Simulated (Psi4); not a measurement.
## Energy and gradient calculation, with input and output: AlHClO

System: AlHClO, multiplicity 2, SMILES [O][AlH][Cl].
Method: B3LYP/def2-SVPD, UKS (Psi4 1.11).

The geometry comes from this level: PBE0-D4/def2-TZVP.

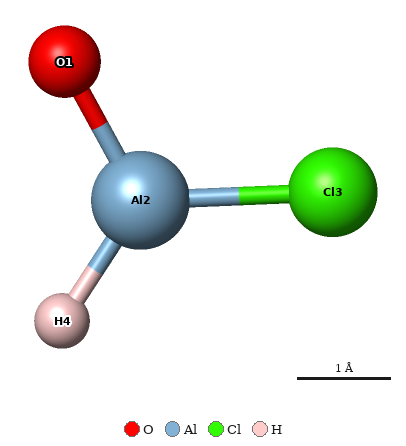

*The structure (ball-and-stick view, seen at a tilt; atoms are numbered from 1 in the order of the input). Sticks mark near contacts.*

Bond lengths as drawn: Al–Cl 2.08 Å, Al–H 1.57 Å and Al–O 1.73 Å.

**Input (alclho.py)**
```python
import psi4

psi4.set_memory('1600 MB')
psi4.set_num_threads(1)
psi4.set_output_file('output.dat', False)

mol = psi4.geometry("""
0 2
O      0.290600    -1.035900     1.350600
Al     0.118400     0.049000     0.015600
Cl    -1.573200    -0.210600    -1.168800
H      1.219700     1.137300    -0.217800
symmetry c1
""")

psi4.set_options({
    'basis': 'def2-SVPD',
    'reference': 'uks',
    'scf_type': 'df',
    'guess': 'core',
})

energy_value, wavefunction = psi4.gradient("B3LYP", return_wfn=True)
print('gradient / Eh bohr^-1')
print(energy_value.np.round(6))
print(f'energy = {wavefunction.energy():.10f} Eh')
for k, v in sorted(psi4.core.scalar_variables().items()):
    print(f'{k:45s} {v:18.10f}')
```

Run on 1 thread of Intel Xeon (Granite Rapids), 12 GiB of memory available, shared host.

Run as:
```bash
python alclho.py
```

**Log**
```
Psi4 1.11 release

gradient() will perform analytic gradient computation.

   => Loading Basis Set <=

    Name: DEF2-SVPD
    Role: ORBITAL
    Keyword: BASIS

         ---------------------------------------------------------
                                   SCF
                              UKS Reference
                        1 Threads,   1525 MiB Core
         ---------------------------------------------------------

  ==> Geometry <==

    Molecular point group: c1
    Full point group: C1

    Geometry (in Angstrom), charge = 0, multiplicity = 2:

       Center              X                  Y                   Z               Mass
    ------------   -----------------  -----------------  -----------------  -----------------
         O            0.872477095873    -0.764026327642     1.592103476960    15.994914619570
         AL           0.700277095873     0.320873672358     0.257103476960    26.981538530000
         CL          -0.991322904127     0.061273672358    -0.927296523040    34.968852682000
         H            1.801577095873     1.409173672358     0.023703476960     1.007825032230

  Running in c1 symmetry.

  Rotational constants: A =      0.84195  B =      0.13001  C =      0.11262 [cm^-1]
  Rotational constants: A =  25241.04701  B =   3897.57689  C =   3376.23773 [MHz]
  Nuclear repulsion =  118.890581239465817

  Charge       = 0
  Multiplicity = 2
  Electrons    = 39
  Nalpha       = 20
  Nbeta        = 19

  ==> Algorithm <==

  SCF Algorithm Type is DF.
  DIIS enabled.
  MOM disabled.
  Fractional occupation disabled.
  Guess Type is CORE.
  Energy threshold   = 1.00e-08
  Density threshold  = 1.00e-08
  Integral threshold = 1.00e-12

  ==> Primary Basis <==

  Basis Set: DEF2-SVPD
    Blend: DEF2-SVPD
    Number of shells: 34
    Number of basis functions: 82
    Number of Cartesian functions: 88
    Spherical Harmonics?: true
    Max angular momentum: 2

  ==> DFT Potential <==

   => LibXC <=

    Version 7.1.2

   => Composite Functional: B3LYP <=

    B3LYP Hyb-GGA Exchange-Correlation Functional

    Deriv               =              1
    GGA                 =           TRUE
    Meta                =          FALSE

    Exchange Hybrid     =           TRUE
    MP2 Hybrid          =          FALSE

   => Exchange Functionals <=

    0.0800   Slater exchange
    0.7200         Becke 88

   => Exact (HF) Exchange <=

    0.2000               HF

   => Correlation Functionals <=

    0.1900   Vosko, Wilk & Nusair (VWN5_RPA)
    0.8100   Lee, Yang & Parr

   => LibXC Density Thresholds  <==

    XC_HYB_GGA_XC_B3LYP:  1.00E-15

   => Molecular Quadrature <=

    Radial Scheme          =       TREUTLER
    Pruning Scheme         =           NONE
    Nuclear Scheme         =       TREUTLER

    Blocking Scheme        =         OCTREE
    BS radius alpha        =              1
    Pruning alpha          =              1
    Radial Points          =             75
    Spherical Points       =            302
    Total Points           =          88020
    Total Blocks           =            736
    Max Points             =            255
    Max Functions          =             81
    Weights Tolerance      =       1.00E-15

   => Loading Basis Set <=

    Name: (DEF2-SVPD AUX)
    Role: JKFIT
    Keyword: DF_BASIS_SCF

  ==> Integral Setup <==

  DFHelper Memory: AOs need 0.020 GiB; user supplied 0.940 GiB.
  SCF_SUBTYPE=INCORE selected. In-core MEM_DF algorithm will be used.
  Using in-core AOs.

  ==> MemDFJK: Density-Fitted J/K Matrices <==

    J tasked:                   Yes
    K tasked:                   Yes
    wK tasked:                   No
    Memory [MiB]:               962
    Algorithm:                 Core
    Schwarz Cutoff:           1E-12
    Mask sparsity (%):       0.8328
    Fitting Condition:        1E-10

   => Auxiliary Basis Set <=

  Basis Set: (DEF2-SVPD AUX)
    Blend: DEF2-UNIVERSAL-JKFIT
    Number of shells: 107
    Number of basis functions: 351
    Number of Cartesian functions: 423
    Spherical Harmonics?: true
    Max angular momentum: 4

  Cached 100.0% of DFT collocation blocks in 0.178 [GiB].

  Minimum eigenvalue in the overlap matrix is 7.9805008577E-04.
  Reciprocal condition number of the overlap matrix is 1.3397414860E-04.
    Using symmetric orthogonalization.

  ==> Pre-Iterations <==

  SCF Guess: Core (One-Electron) Hamiltonian.

   -------------------------------------------------------
    Irrep   Nso     Nmo     Nalpha   Nbeta   Ndocc  Nsocc
   -------------------------------------------------------
     A         82      82      20      19      19       1
   -------------------------------------------------------
    Total      82      82      20      19      19       1
   -------------------------------------------------------

  ==> Iterations <==

                           Total Energy        Delta E     RMS |[F,P]|

   @DF-UKS iter   1:  -762.65465682829927   -7.62655e+02   4.76848e-02 DIIS/ADIIS
   @DF-UKS iter   2:  -755.97441983477825    6.68024e+00   4.62743e-02 DIIS/ADIIS
   @DF-UKS iter   3:  -776.25299135711657   -2.02786e+01   1.71365e-02 DIIS/ADIIS
   @DF-UKS iter   4:  -770.75082380085848    5.50217e+00   3.02180e-02 DIIS/ADIIS
   @DF-UKS iter   5:  -777.45984971512883   -6.70903e+00   1.19946e-02 DIIS/ADIIS
   @DF-UKS iter   6:  -777.98635736884989   -5.26508e-01   7.24638e-03 DIIS/ADIIS
   @DF-UKS iter   7:  -778.18704157234413   -2.00684e-01   3.62923e-03 DIIS/ADIIS
   @DF-UKS iter   8:  -778.23843129911745   -5.13897e-02   1.45026e-03 DIIS/ADIIS
   @DF-UKS iter   9:  -778.24747089974505   -9.03960e-03   3.92394e-04 DIIS/ADIIS
   @DF-UKS iter  10:  -778.24836209458624   -8.91195e-04   1.26478e-04 DIIS/ADIIS
   @DF-UKS iter  11:  -778.24857303912756   -2.10945e-04   5.48057e-05 DIIS
   @DF-UKS iter  12:  -778.24863812835724   -6.50892e-05   3.22921e-05 DIIS
   @DF-UKS iter  13:  -778.24868825301735   -5.01247e-05   1.35857e-05 DIIS
   @DF-UKS iter  14:  -778.24870134954131   -1.30965e-05   3.45610e-06 DIIS
   @DF-UKS iter  15:  -778.24870174484442   -3.95303e-07   9.67360e-07 DIIS
   @DF-UKS iter  16:  -778.24870175186834   -7.02391e-09   3.51864e-07 DIIS
   @DF-UKS iter  17:  -778.24870175265448   -7.86144e-10   6.60218e-08 DIIS
   @DF-UKS iter  18:  -778.24870175268461   -3.01270e-11   1.80446e-08 DIIS
   @DF-UKS iter  19:  -778.24870175268700   -2.38742e-12   5.99884e-09 DIIS
  Energy and wave function converged.

  ==> Post-Iterations <==

   Electrons on quadrature grid:
      Nalpha   =   19.9999655113 ; deviation = -3.449e-05
      Nbeta    =   18.9999776556 ; deviation = -2.234e-05
      Ntotal   =   38.9999431669 ; deviation = -5.683e-05

   @Spin Contamination Metric:   3.604270869E-03
   @S^2 Expected:                7.500000000E-01
   @S^2 Observed:                7.536042709E-01
   @S   Expected:                5.000000000E-01
   @S   Observed:                5.000000000E-01

    Orbital Energies [Eh]
    ---------------------

    Alpha Occupied:

       1A   -101.522720     2A    -56.094520     3A    -19.202863
       4A     -9.475985     5A     -7.241313     6A     -7.237241
       7A     -7.236716     8A     -4.193145     9A     -2.752343
      10A     -2.748260    11A     -2.745602    12A     -0.967623
      13A     -0.834238    14A     -0.456930    15A     -0.433920
      16A     -0.395372    17A     -0.370757    18A     -0.366421
      19A     -0.351439    20A     -0.343049

    Alpha Virtual:

      21A     -0.052227    22A     -0.034673    23A      0.012093
      24A      0.020727    25A      0.063786    26A      0.076271
      27A      0.076504    28A      0.083143    29A      0.089843
      30A      0.098756    31A      0.105368    32A      0.123282
      33A      0.140110    34A      0.166002    35A      0.180763
      36A      0.181312    37A      0.190474    38A      0.226789
      39A      0.231673    40A      0.247762    41A      0.263691
      42A      0.275125    43A      0.291292    44A      0.300050
      45A      0.321804    46A      0.359062    47A      0.369750
      48A      0.382862    49A      0.441956    50A      0.480098
      51A      0.488783    52A      0.491746    53A      0.524011
      54A      0.620413    55A      0.633016    56A      0.651402
      57A      0.669979    58A      0.739506    59A      0.768872
      60A      0.771396    61A      0.815527    62A      0.900121
      63A      0.961552    64A      0.964574    65A      0.985874
      66A      1.013073    67A      1.036873    68A      1.117164
      69A      1.137633    70A      1.151764    71A      1.221259
      72A      1.402274    73A      1.428749    74A      1.675714
      75A      1.691227    76A      1.769735    77A      2.084154
      78A      2.742221    79A      2.745263    80A      2.788313
      81A      2.798089    82A      3.043841

    Beta Occupied:

       1A   -101.522534     2A    -56.094730     3A    -19.178619
       4A     -9.475810     5A     -7.240896     6A     -7.237147
       7A     -7.236436     8A     -4.193423     9A     -2.752661
      10A     -2.748525    11A     -2.745921    12A     -0.896118
      13A     -0.832585    14A     -0.450087    15A     -0.383055
      16A     -0.370590    17A     -0.360491    18A     -0.338229
      19A     -0.335649

    Beta Virtual:

      20A     -0.197162    21A     -0.051069    22A     -0.032126
      23A      0.015538    24A      0.022236    25A      0.064072
      26A      0.076641    27A      0.078426    28A      0.083744
      29A      0.091022    30A      0.105997    31A      0.106011
      32A      0.128322    33A      0.141810    34A      0.168414
      35A      0.182047    36A      0.183511    37A      0.195756
      38A      0.230072    39A      0.231992    40A      0.248029
      41A      0.266246    42A      0.275955    43A      0.291507
      44A      0.301103    45A      0.326872    46A      0.358972
      47A      0.373378    48A      0.385855    49A      0.449146
      50A      0.484281    51A      0.493506    52A      0.495745
      53A      0.531243    54A      0.626490    55A      0.634879
      56A      0.651850    57A      0.672249    58A      0.747272
      59A      0.769296    60A      0.775155    61A      0.819919
      62A      0.904190    63A      0.962210    64A      0.965988
      65A      0.986795    66A      1.037035    67A      1.037433
      68A      1.127330    69A      1.141206    70A      1.166303
      71A      1.265087    72A      1.426556    73A      1.434607
      74A      1.694187    75A      1.695085    76A      1.774506
      77A      2.087458    78A      2.811164    79A      2.818658
      80A      2.832643    81A      2.861172    82A      3.076579

    Final Occupation by Irrep:
              A
    DOCC [    19 ]
    SOCC [     1 ]
    NA   [    20 ]
    NB   [    19 ]

  @DF-UKS Final Energy:  -778.24870175268700

   => Energetics <=

    Nuclear Repulsion Energy =            118.8905812394658170
    One-Electron Energy =               -1312.8254438504181962
    Two-Electron Energy =                 460.7075736122092735
    DFT Exchange-Correlation Energy =     -45.0214127539437214
    Empirical Dispersion Energy =           0.0000000000000000
    VV10 Nonlocal Energy =                  0.0000000000000000
    Total Energy =                       -778.2487017526869977

  UHF NO Occupations:
  HONO-2 :   18  A 1.9994188
  HONO-1 :   19  A 1.9993023
  HONO-0 :   20  A 1.0000000
  LUNO+0 :   21  A 0.0006977
  LUNO+1 :   22  A 0.0005812
  LUNO+2 :   23  A 0.0002881
  LUNO+3 :   24  A 0.0002276

Computation Completed

Properties will be evaluated at   0.000000,   0.000000,   0.000000 [a0]

Properties computed using the SCF density matrix

 Multipole Moments:

 ------------------------------------------------------------------------------------
     Multipole            Electronic (a.u.)      Nuclear  (a.u.)        Total (a.u.)
 ------------------------------------------------------------------------------------

 L = 1.  Multiply by 2.5417464519 to convert [e a0] to [Debye]
 Dipole X            :         -1.6801317            1.9511550            0.2710232
 Dipole Y            :         -0.4907445            0.9637097            0.4729652
 Dipole Z            :         -0.9219846            0.6403065           -0.2816781
 Magnitude           :                                                    0.6135896

 ------------------------------------------------------------------------------------

	total time  =          5 seconds =       0.08 minutes

         ------------------------------------------------------------
                                   SCF GRAD
         ------------------------------------------------------------

  ==> Geometry <==

    Molecular point group: c1
    Full point group: C1

    Geometry (in Angstrom), charge = 0, multiplicity = 2:

       Center              X                  Y                   Z               Mass
    ------------   -----------------  -----------------  -----------------  -----------------
         O            0.872477095873    -0.764026327642     1.592103476960    15.994914619570
         AL           0.700277095873     0.320873672358     0.257103476960    26.981538530000
         CL          -0.991322904127     0.061273672358    -0.927296523040    34.968852682000
         H            1.801577095873     1.409173672358     0.023703476960     1.007825032230

  Nuclear repulsion =  118.890581239465817

  ==> Basis Set <==

  Basis Set: DEF2-SVPD
    Blend: DEF2-SVPD
    Number of shells: 34
    Number of basis functions: 82
    Number of Cartesian functions: 88
    Spherical Harmonics?: true
    Max angular momentum: 2

  ==> DFJKGrad: Density-Fitted SCF Gradients <==

    Gradient:                    1
    J tasked:                  Yes
    K tasked:                  Yes
    wK tasked:                  No
    Integrals threads:           1
    Memory [MiB]:             1144
    Schwarz Cutoff:          1E-12
    Fitting Condition:       1E-10

   => Auxiliary Basis Set <=

  Basis Set: (DEF2-SVPD AUX)
    Blend: DEF2-UNIVERSAL-JKFIT
    Number of shells: 107
    Number of basis functions: 351
    Number of Cartesian functions: 423
    Spherical Harmonics?: true
    Max angular momentum: 4

  ==> DFT Potential <==

   => LibXC <=

    Version 7.1.2

   => Composite Functional: B3LYP <=

    B3LYP Hyb-GGA Exchange-Correlation Functional

    Deriv               =              1
    GGA                 =           TRUE
    Meta                =          FALSE

    Exchange Hybrid     =           TRUE
    MP2 Hybrid          =          FALSE

   => Exchange Functionals <=

    0.0800   Slater exchange
    0.7200         Becke 88

   => Exact (HF) Exchange <=

    0.2000               HF

   => Correlation Functionals <=

    0.1900   Vosko, Wilk & Nusair (VWN5_RPA)
    0.8100   Lee, Yang & Parr

   => LibXC Density Thresholds  <==

    XC_HYB_GGA_XC_B3LYP:  1.00E-15

   => Molecular Quadrature <=

    Radial Scheme          =       TREUTLER
    Pruning Scheme         =           NONE
    Nuclear Scheme         =       TREUTLER

    Blocking Scheme        =         OCTREE
    BS radius alpha        =              1
    Pruning alpha          =              1
    Radial Points          =             75
    Spherical Points       =            302
    Total Points           =          88020
    Total Blocks           =            736
    Max Points             =            255
    Max Functions          =             81
    Weights Tolerance      =       1.00E-15

  -Total Gradient:
     Atom            X                  Y                   Z
    ------   -----------------  -----------------  -----------------
       1       -0.001377909998     0.007611594787    -0.009512850072
       2       -0.006933723957    -0.009160979025     0.003990709587
       3        0.007782987475     0.001088710063     0.005565653541
       4        0.000445333411     0.000556330395    -0.000220423529

	total time  =          1 seconds =       0.02 minutes
```

**Standard output**
```
gradient / Eh bohr^-1
[[-0.001378  0.007612 -0.009513]
 [-0.006934 -0.009161  0.003991]
 [ 0.007783  0.001089  0.005566]
 [ 0.000445  0.000556 -0.00022 ]]
energy = -778.2487017527 Eh
CURRENT ENERGY                                   -778.2487017527
CURRENT REFERENCE ENERGY                         -778.2487017527
DD SOLVATION ENERGY                                 0.0000000000
DFT FUNCTIONAL TOTAL ENERGY                      -778.2487017527
DFT TOTAL ENERGY                                 -778.2487017527
DFT VV10 ENERGY                                     0.0000000000
DFT XC ENERGY                                     -45.0214127539
GRID ELECTRONS ALPHA                               19.9999655113
GRID ELECTRONS BETA                                18.9999776556
GRID ELECTRONS TOTAL                               38.9999431669
NUCLEAR REPULSION ENERGY                          118.8905812395
ONE-ELECTRON ENERGY                             -1312.8254438504
PCM POLARIZATION ENERGY                             0.0000000000
PE ENERGY                                           0.0000000000
SCF ITERATION ENERGY                             -778.2487017527
SCF ITERATIONS                                     19.0000000000
SCF TOTAL ENERGY                                 -778.2487017527
TWO-ELECTRON ENERGY                               460.7075736122
XC GRID RADIAL POINTS                              75.0000000000
XC GRID SPHERICAL POINTS                          302.0000000000
XC GRID TOTAL POINTS                            88020.0000000000
```

**Results in brief**

```csv
quantity,value
outcome,converged
total energy,−778.248702 hartree
basis functions,82
largest force,0.630 eV/Å
⟨S²⟩,0.754
dipole moment,1.56 D
wall time,6 s
peak memory,0.4 GiB
```
